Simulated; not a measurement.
Run report: C6H5FNO (charge +1), geometry relaxation (part 1 of 2)

- system: C6H5FNO, charge +1, SMILES Fc1ccccc1.N#[O+]
- method: RKS PBE0-D4/def2-SVP

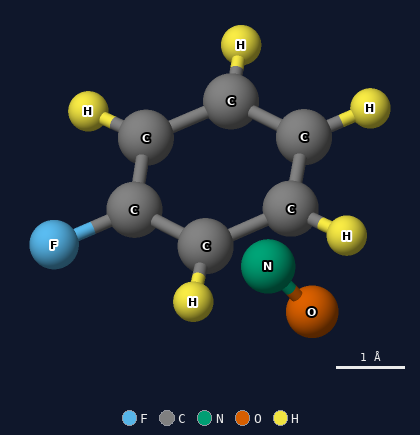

*The starting structure (ball-and-stick view, seen at a tilt).*

Bond lengths as drawn: C–C 1.39 to 1.40 Å, C–F 1.31 Å, C–H 1.08 Å and N–O 1.09 Å.

Input:
```yaml
crystal:
  periodic: [false, false, false]
  atoms:
    - { symbol: F, position_ang: [1.66452253, 1.72673716, 0.33300661] }
    - { symbol: C, position_ang: [0.6764071, 1.04478233, -0.19366954] }
    - { symbol: C, position_ang: [0.96796869, 0.05997415, -1.13578632] }
    - { symbol: C, position_ang: [-0.08521685, -0.65791566, -1.6956619] }
    - { symbol: C, position_ang: [-1.40270033, -0.40631865, -1.29264389] }
    - { symbol: C, position_ang: [-1.66584401, 0.59915599, -0.35496938] }
    - { symbol: C, position_ang: [-0.62671339, 1.3273587, 0.20284105] }
    - { symbol: "N", position_ang: [-0.27573878, -1.37757213, 0.59049355] }
    - { symbol: O, position_ang: [-0.28413693, -2.40359622, 0.96325029] }
    - { symbol: H, position_ang: [1.99768996, -0.11631216, -1.42392401] }
    - { symbol: H, position_ang: [0.1199254, -1.42167734, -2.43720737] }
    - { symbol: H, position_ang: [-2.21906659, -0.97085922, -1.72756675] }
    - { symbol: H, position_ang: [-2.6871236, 0.80710234, -0.05824088] }
    - { symbol: H, position_ang: [-0.80356321, 2.10907071, 0.93201853] }
total_charge: 1
basis:
  gaussian: { orbitals: def2-SVP }
hamiltonian:
  xc: pbe0
  dispersion: d4
relax:
  f_tol: 0.004
  max_steps: 80
```

Machine: 4 threads of AMD EPYC (Zen 3), 176 GiB of memory available, shared host.

Launch command:
```bash
dft run input.yaml --threads 4 --pin off --max-ram 10240MiB --backend cpu --events-out ev --progress --plain --runs-dir out
```

Output:
```
The last accepted step is kept in [file] (removed where the run ends without a failure and the disk answers)
Engine: dft, x86_64-unknown-linux-gnu
Functional definition: PBE0
  parameter a = 0.25
  parameter kappa = 0.804
  parameter beta = 0.06672455060314922
  exchange = (1 - a)*pbe_x(kappa = kappa, mu = beta*pi^2/3) + a*exact_x
  correlation = pbe_c(beta = beta)
1716 factors; integrals over basis functions are off by at most 3.4e-4 eV
mean field evaluation 1: about -12512.7535 eV, gradient 6.2e1 eV
mean field evaluation 2: about -12430.9041 eV, gradient 1.6e2 eV
mean field evaluation 4: about -12523.5721 eV, gradient 7.8e0 eV
mean field evaluation 8: about -12523.7013 eV, gradient 4.0e-1 eV
mean field evaluation 16: about -12523.7868 eV, gradient 9.6e-4 eV
mean field -12523.78675858 eV, -460.2406744503 hartree, gradient 8.0e-5 eV, S^2 0.000000; 0 other end points of the search recorded, 0 dependent functions left out
the calculation of the forces begins
reference -12523.78678349 eV, -460.2406753656 hartree; 32, 32 occupied and 119, 119 virtual orbitals, 1716 factors
relax step   1: F+E_penalty+E_count = -12524.10794658 eV  Δ(F+E_penalty+E_count) = +0.000e0 eV  max|allowed force component| = 7.437e-1 eV/Å  Δτ_max = 0.0000 Å  (34 SCF iters, accepted)
these checks for a lower state are left out or cut short: starts, cluster_reference, orbital_swaps, neighbouring_geometries, increment
1716 factors; integrals over basis functions are off by at most 3.5e-4 eV
mean field -12523.80786732 eV, -460.2414501822 hartree, gradient 1.2e-5 eV, S^2 0.000000; 0 other end points of the search recorded, 0 dependent functions left out
[... from here on the field's lines of each further geometry are left out, up to the last ...]
relax step   2: F+E_penalty+E_count = -12524.12745166 eV  Δ(F+E_penalty+E_count) = -1.951e-2 eV  max|allowed force component| = 2.391e-1 eV/Å  Δτ_max = 0.0473 Å  (37 SCF iters, accepted)
relax step   3: F+E_penalty+E_count = -12524.12818832 eV  Δ(F+E_penalty+E_count) = -7.367e-4 eV  max|allowed force component| = 2.438e-1 eV/Å  Δτ_max = 0.0410 Å  (37 SCF iters, accepted)
relax step   4: F+E_penalty+E_count = -12524.13000989 eV  Δ(F+E_penalty+E_count) = -1.822e-3 eV  max|allowed force component| = 9.702e-2 eV/Å  Δτ_max = 0.0168 Å  (36 SCF iters, accepted)
relax step   5: F+E_penalty+E_count = -12524.13014290 eV  Δ(F+E_penalty+E_count) = -1.330e-4 eV  max|allowed force component| = 4.354e-2 eV/Å  Δτ_max = 0.0021 Å  (30 SCF iters, accepted)
relax step   6: F+E_penalty+E_count = -12524.13023614 eV  Δ(F+E_penalty+E_count) = -9.324e-5 eV  max|allowed force component| = 7.010e-3 eV/Å  Δτ_max = 0.0088 Å  (30 SCF iters, accepted)
relax step   7: F+E_penalty+E_count = -12524.13029518 eV  Δ(F+E_penalty+E_count) = -5.905e-5 eV  max|allowed force component| = 1.717e-2 eV/Å  Δτ_max = 0.0124 Å  (36 SCF iters, accepted)
relax step   8: F+E_penalty+E_count = -12524.13031411 eV  Δ(F+E_penalty+E_count) = -1.893e-5 eV  max|allowed force component| = 1.384e-2 eV/Å  Δτ_max = 0.0086 Å  (28 SCF iters, accepted)
relax step   9: F+E_penalty+E_count = -12524.13031976 eV  Δ(F+E_penalty+E_count) = -5.650e-6 eV  max|allowed force component| = 6.416e-3 eV/Å  Δτ_max = 0.0033 Å  (28 SCF iters, accepted)
relax step  10: F+E_penalty+E_count = -12524.13032367 eV  Δ(F+E_penalty+E_count) = -3.912e-6 eV  max|allowed force component| = 4.163e-3 eV/Å  Δτ_max = 0.0027 Å  (29 SCF iters, accepted)
relax step  11: F+E_penalty+E_count = -12524.13032788 eV  Δ(F+E_penalty+E_count) = -4.207e-6 eV  max|allowed force component| = 8.601e-3 eV/Å  Δτ_max = 0.0048 Å  (28 SCF iters, accepted)
relax step  12: F+E_penalty+E_count = -12524.13033231 eV  Δ(F+E_penalty+E_count) = -4.430e-6 eV  max|allowed force component| = 1.320e-2 eV/Å  Δτ_max = 0.0079 Å  (30 SCF iters, accepted)
relax step  13: F+E_penalty+E_count = -12524.13033893 eV  Δ(F+E_penalty+E_count) = -6.624e-6 eV  max|allowed force component| = 1.330e-2 eV/Å  Δτ_max = 0.0103 Å  (37 SCF iters, accepted)
relax step  14: F+E_penalty+E_count = -12524.13034371 eV  Δ(F+E_penalty+E_count) = -4.774e-6 eV  max|allowed force component| = 2.010e-2 eV/Å  Δτ_max = 0.0112 Å  (37 SCF iters, accepted)
relax step  15: F+E_penalty+E_count = -12524.13034562 eV  Δ(F+E_penalty+E_count) = -1.914e-6 eV  max|allowed force component| = 1.695e-2 eV/Å  Δτ_max = 0.0029 Å  (29 SCF iters, accepted)
relax step  16: F+E_penalty+E_count = -12524.13034751 eV  Δ(F+E_penalty+E_count) = -1.890e-6 eV  max|allowed force component| = 9.156e-3 eV/Å  Δτ_max = 0.0026 Å  (28 SCF iters, accepted)
the calculation of the forces begins
reference -12523.81043876 eV, -460.2415446809 hartree; 32, 32 occupied and 119, 119 virtual orbitals, 1716 factors
relax step  17: F+E_penalty+E_count = -12524.13034774 eV  Δ(F+E_penalty+E_count) = -2.247e-7 eV  max|allowed force component| = 3.983e-3 eV/Å  Δτ_max = 0.0007 Å  (24 SCF iters, accepted)
1716 factors; integrals over basis functions are off by at most 3.6e-4 eV
mean field evaluation 128: about -12523.5565 eV, gradient 9.8e0 eV
```

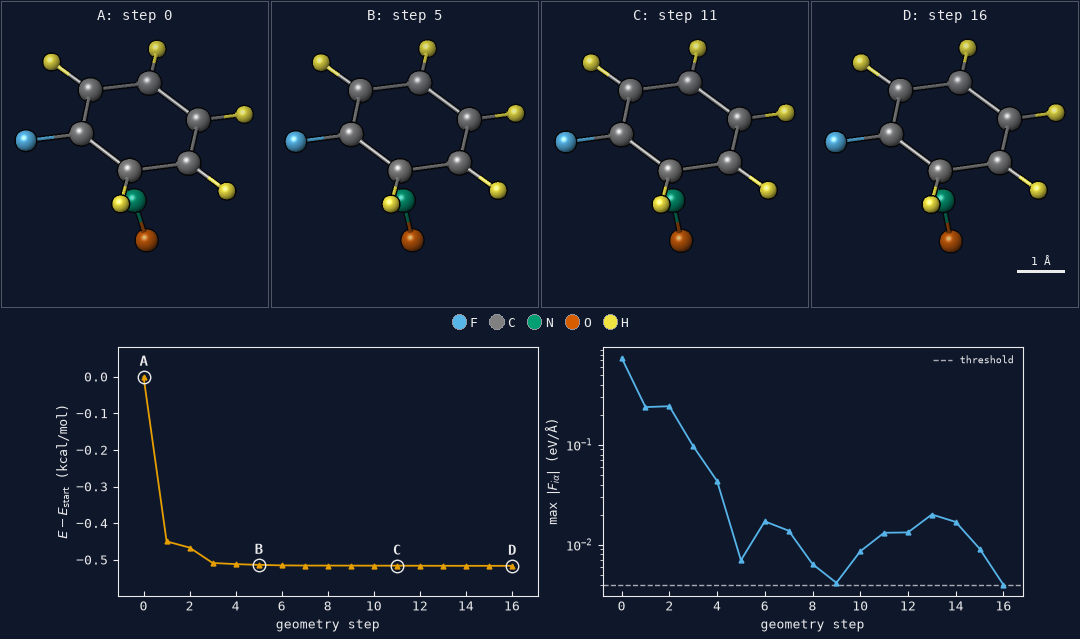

*Frames of the relaxation (ball-and-stick view, seen at a tilt) above the curves, on which the letters mark them (the first geometry is step 0 here and step 1 in the log).*

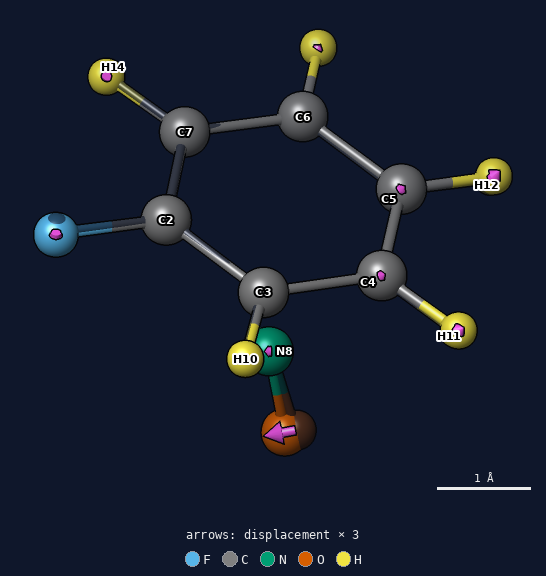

*Start (faint) and end (solid) with the displacements as pink arrows, magnified 3 times (ball-and-stick view, seen at a tilt). The two geometries are laid on each other by the best rigid fit.*

After 16 geometry steps the energy has fallen by 0.52 kcal/mol. Largest force component: 0.74 eV/Å at the start, 0.004 eV/Å at the end. O9 moves most after the best rigid fit: 0.13 Å. By element the largest moves are O 0.13 Å, H 0.06 Å, F 0.04 Å, C 0.03 Å, N 0.03 Å. Distances before and after: C3–H10 1.084 → 1.093 Å, C2–C3 1.394 → 1.403 Å, C6–C7 1.386 → 1.393 Å, C4–C5 1.401 → 1.407 Å. (Atoms are counted from 1 in the order of the input.)

```
mean field -12523.81041382 eV, -460.2415437644 hartree, gradient 5.6e-5 eV, S^2 0.000000; 1 other end points of the search recorded, 0 dependent functions left out
the calculation of the forces begins
reference -12523.81043876 eV, -460.2415446809 hartree; 32, 32 occupied and 119, 119 virtual orbitals, 1716 factors
Total energy: -12524.13037267 eV, -460.2533020353 hartree
Atom 0 at     1.666890     1.693669     0.357837 Å, force     0.000070     0.000120     0.000100 eV/Å
Atom 1 at     0.681064     1.028395    -0.180335 Å, force     0.001002     0.000504     0.000157 eV/Å
Atom 2 at     0.967343     0.047945    -1.141929 Å, force    -0.000842    -0.000063     0.000116 eV/Å
Atom 3 at    -0.093543    -0.656675    -1.722012 Å, force    -0.000236     0.000116     0.000601 eV/Å
Atom 4 at    -1.417896    -0.398995    -1.321783 Å, force     0.000769     0.000074     0.000239 eV/Å
Atom 5 at    -1.679533     0.599075    -0.365215 Å, force     0.000246    -0.000634     0.000294 eV/Å
Atom 6 at    -0.632194     1.313238     0.213373 Å, force     0.000072    -0.000717    -0.000587 eV/Å
Atom 7 at    -0.258015    -1.361177     0.608577 Å, force    -0.001971    -0.003539     0.000736 eV/Å
Atom 8 at    -0.215335    -2.360473     1.058928 Å, force     0.000767     0.003983    -0.001543 eV/Å
Atom 9 at     2.005982    -0.129620    -1.431695 Å, force     0.000366     0.000134    -0.000122 eV/Å
Atom 10 at     0.112095    -1.413538    -2.483516 Å, force    -0.000029    -0.000175    -0.000195 eV/Å
Atom 11 at    -2.243416    -0.951918    -1.776494 Å, force    -0.000185    -0.000183    -0.000062 eV/Å
Atom 12 at    -2.709378     0.815795    -0.070868 Å, force    -0.000134    -0.000036    -0.000026 eV/Å
Atom 13 at    -0.807653     2.094209     0.957071 Å, force     0.000104     0.000414     0.000294 eV/Å
Dipole moment:    -0.398176    -0.640665     0.026651 e Å
```

Trajectory as extended XYZ (Å, eV, eV/Å), 17 frames, from step=1 to step=17:
```
14
Properties=species:S:1:pos:R:3:forces:R:3 step=1 energy=-12524.10795
F     1.6645    1.7267    0.3330   -0.1462  -0.1020  -0.0758
C     0.6764    1.0448   -0.1937    0.5061   0.3521   0.2697
C     0.9680    0.0600   -1.1358   -0.0016  -0.0515  -0.0433
C    -0.0852   -0.6579   -1.6957    0.0152  -0.0162  -0.0591
C    -1.4027   -0.4063   -1.2926   -0.0426  -0.0249  -0.0338
C    -1.6658    0.5992   -0.3550   -0.0587   0.0238   0.0114
C    -0.6267    1.3274    0.2028   -0.0583  -0.0038   0.0136
N    -0.2757   -1.3776    0.5905    0.0221   0.6919  -0.2368
O    -0.2841   -2.4036    0.9633   -0.0033  -0.7437   0.3076
H     1.9977   -0.1163   -1.4239    0.3173  -0.0369  -0.0825
H     0.1199   -1.4217   -2.4372    0.0630  -0.2314  -0.2377
H    -2.2191   -0.9709   -1.7276   -0.2555  -0.1694  -0.1411
H    -2.6871    0.8071   -0.0582   -0.3187   0.0695   0.0890
H    -0.8036    2.1091    0.9320   -0.0388   0.2425   0.2187
14
Properties=species:S:1:pos:R:3:forces:R:3 step=2 energy=-12524.12745
F     1.6678    1.7230    0.3383   -0.0925  -0.0616  -0.0455
C     0.6814    1.0446   -0.1898    0.2391   0.1295   0.1153
C     0.9720    0.0595   -1.1405   -0.0235  -0.0452  -0.0382
C    -0.0854   -0.6579   -1.7065    0.0173  -0.0069  -0.0245
C    -1.4082   -0.4065   -1.3011   -0.0137  -0.0089  -0.0227
C    -1.6719    0.6003   -0.3565   -0.0182  -0.0138   0.0138
C    -0.6277    1.3268    0.2076   -0.0535  -0.0230   0.0123
N    -0.2691   -1.3885    0.6009   -0.0199  -0.1160   0.0866
O    -0.2758   -2.4078    1.0097    0.0104   0.1730  -0.0796
H     2.0080   -0.1132   -1.4340    0.0781  -0.0068  -0.0155
H     0.1204   -1.4188   -2.4610    0.0150  -0.0535  -0.0527
H    -2.2307   -0.9677   -1.7462   -0.0587  -0.0414  -0.0291
H    -2.6999    0.8131   -0.0610   -0.0746   0.0155   0.0239
H    -0.8046    2.1131    0.9420   -0.0053   0.0591   0.0558
14
Properties=species:S:1:pos:R:3:forces:R:3 step=3 energy=-12524.12819
F     1.6698    1.7094    0.3461   -0.0259  -0.0227  -0.0146
C     0.6848    1.0359   -0.1854    0.0122   0.0569   0.0348
C     0.9737    0.0551   -1.1456   -0.0263  -0.0204   0.0055
C    -0.0859   -0.6584   -1.7176   -0.0141   0.0048   0.0156
C    -1.4113   -0.4070   -1.3117    0.0102   0.0023   0.0188
C    -1.6747    0.5937   -0.3568    0.0067   0.0348  -0.0055
C    -0.6278    1.3154    0.2147   -0.0234   0.0151  -0.0331
N    -0.2754   -1.3544    0.6124    0.0476  -0.2438  -0.0474
O    -0.2642   -2.3719    1.0256   -0.0146   0.1661   0.0078
H     2.0125   -0.1173   -1.4398   -0.0193   0.0025   0.0088
H     0.1203   -1.4182   -2.4771   -0.0041   0.0157   0.0201
H    -2.2360   -0.9678   -1.7600    0.0197   0.0133   0.0088
H    -2.7052    0.8060   -0.0589    0.0236  -0.0050  -0.0062
H    -0.8041    2.0994    0.9559    0.0076  -0.0195  -0.0134
14
Properties=species:S:1:pos:R:3:forces:R:3 step=4 energy=-12524.13001
F     1.6691    1.7095    0.3467   -0.0140  -0.0093  -0.0058
C     0.6844    1.0374   -0.1858    0.0261   0.0065   0.0067
C     0.9730    0.0558   -1.1454   -0.0254  -0.0078  -0.0109
C    -0.0865   -0.6568   -1.7185   -0.0052   0.0056   0.0017
C    -1.4115   -0.4058   -1.3119    0.0083   0.0072  -0.0045
C    -1.6749    0.5956   -0.3579   -0.0001  -0.0094  -0.0096
C    -0.6283    1.3177    0.2130   -0.0134  -0.0122  -0.0015
N    -0.2697   -1.3668    0.6025    0.0082  -0.0944   0.0631
O    -0.2651   -2.3738    1.0398   -0.0014   0.0970  -0.0445
H     2.0118   -0.1172   -1.4388   -0.0143   0.0038   0.0058
H     0.1197   -1.4164   -2.4779   -0.0031   0.0147   0.0108
H    -2.2361   -0.9663   -1.7603    0.0133   0.0111   0.0055
H    -2.7051    0.8070   -0.0592    0.0165  -0.0021  -0.0054
H    -0.8044    2.1002    0.9555    0.0048  -0.0106  -0.0115
```

Timing: the PBE0-D4/def2-SVP relaxation behind this (14 atoms in its input) needed 49 s on 4 threads of AMD EPYC 7R43 (Zen 3). The machine was shared with other jobs. The program was a development build.
